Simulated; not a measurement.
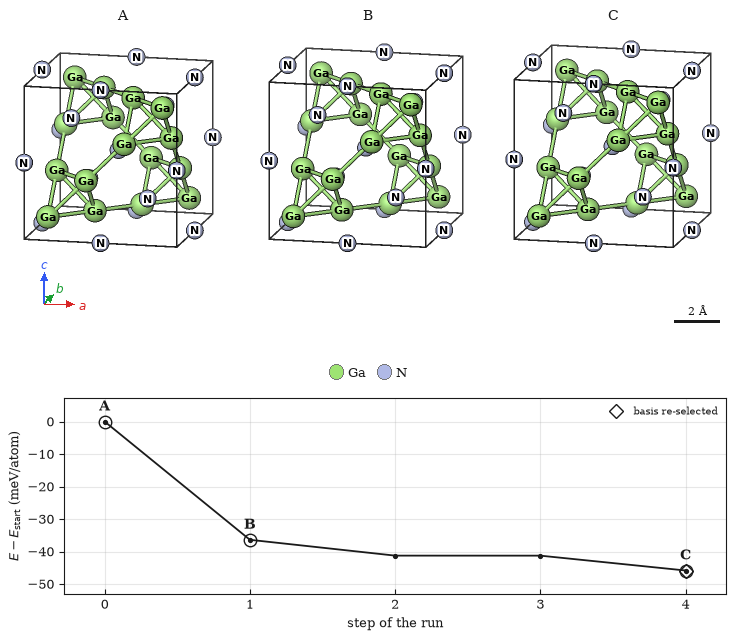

Frames of a relaxation of crystalline Ga$_{2}$N (a generated structure, set up in Fd-3m) (coarse preliminary run), marked on the history of the run. The picture is a ball-and-stick view of the conventional cell (4 times the calculation's cell), seen slightly off an axis. Lengths and directions refer to the drawn axes.

All numbers below come from DFT PBE, scalar-relativistic, plane waves, PAW.

Input file:
```yaml
crystal:
  lattice:
    - [0.0, 3.56388493, 3.56388493]
    - [3.56388493, 0.0, 3.56388493]
    - [3.56388493, 3.56388493, 0.0]
  atoms:
    - { symbol: Ga, position: [0.125, 0.125, 0.125] }
    - { symbol: Ga, position: [0.625, 0.125, 0.125] }
    - { symbol: Ga, position: [0.125, 0.125, 0.625] }
    - { symbol: Ga, position: [0.125, 0.625, 0.125] }
    - { symbol: "N", position: [0.5, 0.5, 0.5], spin: 1.0 }
    - { symbol: "N", position: [0.75, 0.75, 0.75], spin: 1.0 }
basis:
  ecutwfc: 420
kpoints:
  mp_grid: { grid: [4, 4, 4] }
hamiltonian:
  xc: pbe
scf:
  occupations: { method: gaussian, width: 0.1 }
  lower_state_search: "off"
output:
  forces: true
  stress: true
  eigenvalues: true
  populations: true
magnetization:
  spin_polarized: true
relax:
  adjacent_minimum: "off"
  f_tol: 0.04
  max_steps: 70
  cell: { stress_tol: 0.4 }
```

Command:
```bash
dft run input.yaml --threads 1 --pin off --max-ram 2560MiB --backend cpu --events-out ev --progress --plain --runs-dir out
```

What happens along the run?

Answer. After 3 accepted moves (4 points after the start) the energy has fallen by 45.8 meV per atom. All forces vanish by symmetry, so only the cell relaxes. The pressure goes from 7.86 to 0.35 GPa. At 1 point the geometry stayed and the basis and grid were re-selected for the new cell (energy shift of 4.6 meV per atom at most each time). No atom moves by more than 0.005 Å relative to the cell. The volume changes by +13.2 %, with a = b = c 7.128 → 7.428 Å (+4.2 %). Near-neighbour distances that change, for instance: Ga1–Ga2 2.520 → 2.626 Å. The space group stays Fd-3m (No. 227). The run took 25 s on 1 thread of Arm Neoverse V1 (shared host), peak memory 0.38 GiB. Energy changes below include the shifts from bases selected anew. From step 0 to 1: volume +8.0 %, energy −36.4 meV per atom. From step 1 to 4: volume +4.8 %, energy −9.5 meV per atom.
